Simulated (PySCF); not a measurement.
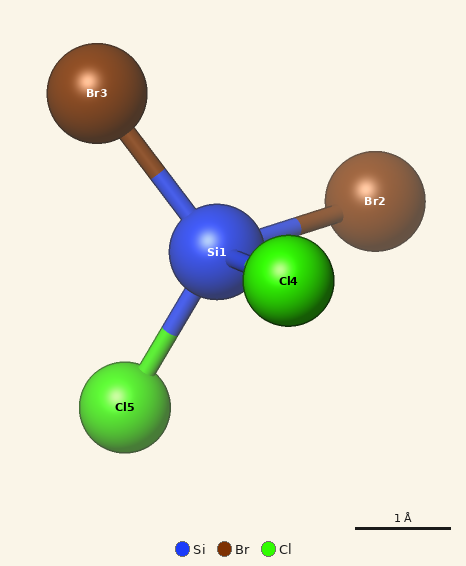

Starting structure of SiBr₂Cl₂. A ball-and-stick model, seen from a free direction.

The start comes from GFN2-xTB. Its atoms were then displaced at random by about 0.03 Å.

These are results of PBE0-D3(BJ)/def2-SVP geometry optimisation, gas phase in PySCF 2.14.0, density-fitted response routines, not measurements.

```xyz
5

Si   -0.0136   -0.0765   -0.0398
Br    0.0232   -0.0315    2.1374
Br    1.9678    0.0040   -0.7217
Cl   -0.9012    1.6743   -0.6944
Cl   -1.0012   -1.6808   -0.7437
```

### What does the optimiser find from here?

After 4 geometry steps the energy has fallen by 3.40 kcal/mol. The largest move after the best rigid fit is that of Br3, 0.11 Å. Largest moves by element: Br 0.11 Å, Si 0.06 Å, Cl 0.06 Å. Among the contacts that change: Si1–Br3 2.097 → 2.196 Å, Si1–Cl5 2.011 → 2.041 Å, Si1–Cl4 2.069 → 2.040 Å, Si1–Br2 2.178 → 2.196 Å. Among the angles between lasting bonds that change: Br3–Si1–Cl4 105.7° → 109.4°, Br3–Si1–Cl5 112.4° → 109.3°, Br2–Si1–Cl5 112.0° → 109.6°. The run took 31 s on 1 thread of Arm Neoverse V2, on a shared host.

Final geometry:

```xyz
5

Si   -0.0106   -0.0208   -0.0275
Br   -0.0146   -0.0496    2.1684
Br    2.0548   -0.0397   -0.7727
Cl   -0.9560    1.6600   -0.6942
Cl   -0.9988   -1.6604   -0.7361
```

After the run, drawn alike:

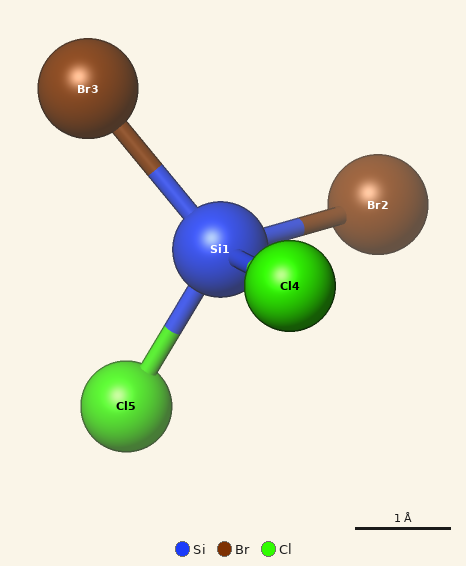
